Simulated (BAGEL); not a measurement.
**Si2H6 (SMILES [SiH3][SiH3]): levels of theory compared**

We compute a comparison of 3 runs (HF/STO-3G, HF/3-21G, PBE0/cc-pVDZ) of Si2H6. 

Program for the calculation: BAGEL 1.2.2.

1 further run of the same task is left out (it didn't finish).

## Step 1: The system as given

Si2H6 has 8 atoms, charge 0, and is taken as a singlet. SMILES: `[SiH3][SiH3]`. The coordinates come from a PBE0-D4/def2-TZVP relaxation.

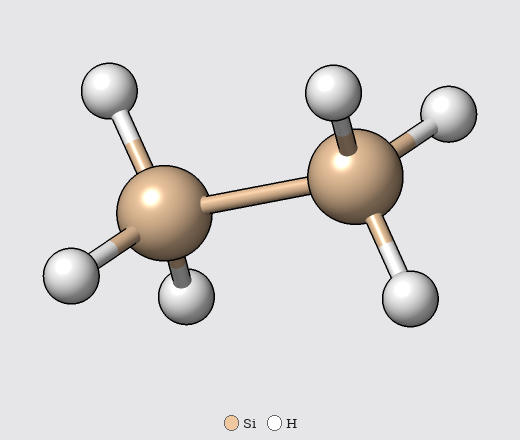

The structure, seen from a chosen angle (silicon light orange, hydrogen white).

## Step 2: The energy at HF/STO-3G (run 1)

Contents of hf.json:

```json
{ "bagel" : [

{
  "title" : "molecule",
  "basis" : "sto-3g",
  "df_basis" : "qzvpp-jkfit",
  "angstrom" : true,
  "geometry" : [
    { "atom" : "Si", "xyz" : [      -0.340500,       0.490200,      -1.004900 ] },
    { "atom" : "Si", "xyz" : [       0.363500,      -0.504400,       0.991000 ] },
    { "atom" : "H", "xyz" : [       0.833900,       0.948200,      -1.794900 ] },
    { "atom" : "H", "xyz" : [      -1.112900,      -0.483900,      -1.821900 ] },
    { "atom" : "H", "xyz" : [      -1.208000,       1.664100,      -0.717900 ] },
    { "atom" : "H", "xyz" : [       1.139000,       0.468600,       1.806300 ] },
    { "atom" : "H", "xyz" : [       1.228100,      -1.680500,       0.704000 ] },
    { "atom" : "H", "xyz" : [      -0.811000,      -0.959200,       1.782600 ] }
  ]
},

{ "title" : "hf", "df" : false },

{ "title" : "print", "file" : "orbitals.molden", "orbitals" : true }

]}
```

The run is started by

```console
BAGEL_NUM_THREADS=1 BAGEL hf.json > hf.out
```

Standard output:

```text
* using 1 threads per process

  ===============================================================
  ===============================================================

  *** Geometry ***

  { "atom" : "Si", "xyz" : [     -0.643452,      0.926344,     -1.898986 ] },
  { "atom" : "Si", "xyz" : [      0.686915,     -0.953178,      1.872719 ] },
  { "atom" : "H", "xyz" : [      1.575843,      1.791838,     -3.391869 ] },
  { "atom" : "H", "xyz" : [     -2.103076,     -0.914438,     -3.442892 ] },
  { "atom" : "H", "xyz" : [     -2.282789,      3.144693,     -1.356634 ] },
  { "atom" : "H", "xyz" : [      2.152398,      0.885526,      3.413412 ] },
  { "atom" : "H", "xyz" : [      2.320773,     -3.175685,      1.330367 ] },
  { "atom" : "H", "xyz" : [     -1.532568,     -1.812625,      3.368626 ] },

  Number of auxiliary basis functions:      364

  Since a DF basis is specified, we compute 2- and 3-index integrals:
    o Being stored without compression. Storage requirement is 0.002 GB

  Number of basis functions:       24
  Number of electrons      :       34

    * METHOD: MOLECULE                             0.08

  *** RHF ***

  === Nuclear Repulsion ===
    90.7730811600

      * DIIS with orbital gradients will be used.

  === RHF iteration (sto-3g) ===
      0       -574.66845325          0.01001855           0.04
      1       -574.69185895          0.00204766           0.04
      2       -574.69313482          0.00028618           0.04
      3       -574.69316288          0.00002488           0.04
      4       -574.69316308          0.00000305           0.04
      5       -574.69316308          0.00000056           0.03
      6       -574.69316308          0.00000007           0.03
      7       -574.69316308          0.00000001           0.03
      8       -574.69316308          0.00000000           0.03
    * SCF iteration converged.

    * Permanent dipole moment:
           (    0.000040,    -0.000045,    -0.000041) a.u.

    * METHOD: HF                                   0.39

    * METHOD: PRINT                                0.00

  ===============================================================
```

Wall time 0.97 s (1 thread of AMD EPYC 7R43 (Zen 3), shared host); peak memory 0.077 GiB.

## Step 3: A single-point energy at HF/3-21G (run 2)

hf.json, as its differences from that of step 2:

```diff
@@ -4,3 +4,3 @@
   "title" : "molecule",
-  "basis" : "sto-3g",
+  "basis" : "3-21g",
   "df_basis" : "qzvpp-jkfit",
@@ -19,5 +19,12 @@
 
-{ "title" : "hf", "df" : false },
+{
+  "title" : "hf",
+  "df" : false
+},
 
-{ "title" : "print", "file" : "orbitals.molden", "orbitals" : true }
+{
+  "title" : "print",
+  "file" : "orbitals.molden",
+  "orbitals" : true
+}
```

The run is started by

```console
BAGEL_NUM_THREADS=1 BAGEL hf.json > hf.out
```

Standard output:

```text
* using 1 threads per process

  ===============================================================
  ===============================================================

  *** Geometry ***

  { "atom" : "Si", "xyz" : [     -0.643452,      0.926344,     -1.898986 ] },
  { "atom" : "Si", "xyz" : [      0.686915,     -0.953178,      1.872719 ] },
  { "atom" : "H", "xyz" : [      1.575843,      1.791838,     -3.391869 ] },
  { "atom" : "H", "xyz" : [     -2.103076,     -0.914438,     -3.442892 ] },
  { "atom" : "H", "xyz" : [     -2.282789,      3.144693,     -1.356634 ] },
  { "atom" : "H", "xyz" : [      2.152398,      0.885526,      3.413412 ] },
  { "atom" : "H", "xyz" : [      2.320773,     -3.175685,      1.330367 ] },
  { "atom" : "H", "xyz" : [     -1.532568,     -1.812625,      3.368626 ] },

  Number of auxiliary basis functions:      364

  Since a DF basis is specified, we compute 2- and 3-index integrals:
    o Being stored without compression. Storage requirement is 0.004 GB

  Number of basis functions:       38
  Number of electrons      :       34

    * METHOD: MOLECULE                             0.10

  *** RHF ***

  === Nuclear Repulsion ===
    90.7730811600

      * DIIS with orbital gradients will be used.

  === RHF iteration (3-21g) ===
      0       -576.24372179          0.02298780           0.04
      1       -578.14857957          0.01789940           0.05
      2       -578.22907176          0.00579664           0.04
      3       -578.24058704          0.00063295           0.04
      4       -578.24085902          0.00010492           0.04
      5       -578.24086553          0.00002295           0.04
      6       -578.24086585          0.00000355           0.04
      7       -578.24086586          0.00000084           0.04
      8       -578.24086586          0.00000017           0.04
      9       -578.24086586          0.00000002           0.04
     10       -578.24086586          0.00000001           0.04
    * SCF iteration converged.

    * Permanent dipole moment:
           (    0.000052,    -0.000057,    -0.000062) a.u.

    * METHOD: HF                                   0.51

    * METHOD: PRINT                                0.01

  ===============================================================
```

Wall time 1.1 s (1 thread of AMD EPYC 7R43 (Zen 3), shared host); peak memory 0.077 GiB.

## Step 4: The energy at PBE0/cc-pVDZ (density fitting with qzvpp-jkfit) (run 3)

Contents of job.json:

```json
{ "bagel" : [

{
  "title" : "molecule",
  "basis" : "cc-pvdz.json",
  "df_basis" : "qzvpp-jkfit",
  "angstrom" : true,
  "geometry" : [
    { "atom" : "Si", "xyz" : [   -0.340500,    0.490200,   -1.004900 ] },
    { "atom" : "Si", "xyz" : [    0.363500,   -0.504400,    0.991000 ] },
    { "atom" : "H", "xyz" : [    0.833900,    0.948200,   -1.794900 ] },
    { "atom" : "H", "xyz" : [   -1.112900,   -0.483900,   -1.821900 ] },
    { "atom" : "H", "xyz" : [   -1.208000,    1.664100,   -0.717900 ] },
    { "atom" : "H", "xyz" : [    1.139000,    0.468600,    1.806300 ] },
    { "atom" : "H", "xyz" : [    1.228100,   -1.680500,    0.704000 ] },
    { "atom" : "H", "xyz" : [   -0.811000,   -0.959200,    1.782600 ] }
  ]
},
{ "title" : "ks", "xc_func" : "pbe0" },
{ "title" : "print", "file" : "orbitals.molden", "orbitals" : true }

]}
```

The basis set cc-pVDZ is read from a file made from the Basis Set Exchange's data (not shown).

The run is started by

```console
BAGEL_NUM_THREADS=1 BAGEL job.json > job.out
```

Standard output:

```text
* using 1 threads per process

  ===============================================================
  ===============================================================

  *** Geometry ***

  { "atom" : "Si", "xyz" : [     -0.643452,      0.926344,     -1.898986 ] },
  { "atom" : "Si", "xyz" : [      0.686915,     -0.953178,      1.872719 ] },
  { "atom" : "H", "xyz" : [      1.575843,      1.791838,     -3.391869 ] },
  { "atom" : "H", "xyz" : [     -2.103076,     -0.914438,     -3.442892 ] },
  { "atom" : "H", "xyz" : [     -2.282789,      3.144693,     -1.356634 ] },
  { "atom" : "H", "xyz" : [      2.152398,      0.885526,      3.413412 ] },
  { "atom" : "H", "xyz" : [      2.320773,     -3.175685,      1.330367 ] },
  { "atom" : "H", "xyz" : [     -1.532568,     -1.812625,      3.368626 ] },

  Number of auxiliary basis functions:      364

  Since a DF basis is specified, we compute 2- and 3-index integrals:
    o Being stored without compression. Storage requirement is 0.013 GB

  Number of basis functions:       66
  Number of electrons      :       34

    * METHOD: MOLECULE                             0.12

  *** Kohn-Sham DFT ***

    * Removing 11797 points whose weight is below 1.00e-10
    * Grid points: 107451

  === Nuclear Repulsion ===
    90.7730811600

       - DIIS with orbital gradients will be used.

  === KS iteration (pbe0 / cc-pvdz.json) ===
      0       -570.58281031          0.07484322           0.27
      1       -578.04711977          0.08166895           0.27
      2       -578.66290823          0.08160217           0.34
      3       -582.28533087          0.00897828           0.26
      4       -582.31261504          0.00204524           0.26
      5       -582.31352138          0.00069627           0.28
      6       -582.31373108          0.00021708           0.27
      7       -582.31374879          0.00001903           0.27
      8       -582.31374897          0.00000271           0.26
      9       -582.31374897          0.00000020           0.26
     10       -582.31374897          0.00000002           0.27
     11       -582.31374897          0.00000000           0.26
    * SCF iteration converged.

    * Permanent dipole moment:
           (    0.000040,    -0.000043,    -0.000047) a.u.

    * METHOD: KS                                   3.92

    * METHOD: PRINT                                0.02

  ===============================================================
```

It took 4.5 s on 1 thread of AMD EPYC 7R43 (Zen 3), shared host; peak memory 0.34 GiB.

## Step 5: The series

```
run                                            level  integral approximation  energy (Eh)  dipole moment (D)  HOMO energy (eV)  LUMO energy (eV)  wall time
  1                                        HF/STO-3G                    none  -574.693163               0.00             -8.73             11.05     0.97 s
  2                                         HF/3-21G                    none  -578.240866               0.00            -11.05              3.93      1.1 s
  3  PBE0/cc-pVDZ (density fitting with qzvpp-jkfit)             qzvpp-jkfit  -582.313749               0.00             -8.37              0.58      4.5 s
```

## Step 6: Summary of results

```
            quantity          value
 run 3: total energy  -582.31375 Eh
run 3: dipole moment         0.00 D
  run 3: HOMO energy       -8.37 eV
  run 3: LUMO energy        0.58 eV
run 3: HOMO–LUMO gap        8.95 eV
```

What this shows: The HOMO–LUMO gap runs from 8.95 eV (PBE0/cc-pVDZ) to 19.78 eV (HF/STO-3G). The two ends differ in method and basis. In run 1 the basis is minimal, so the values are rough. All runs together took 6.6 s, the longest 4.5 s.
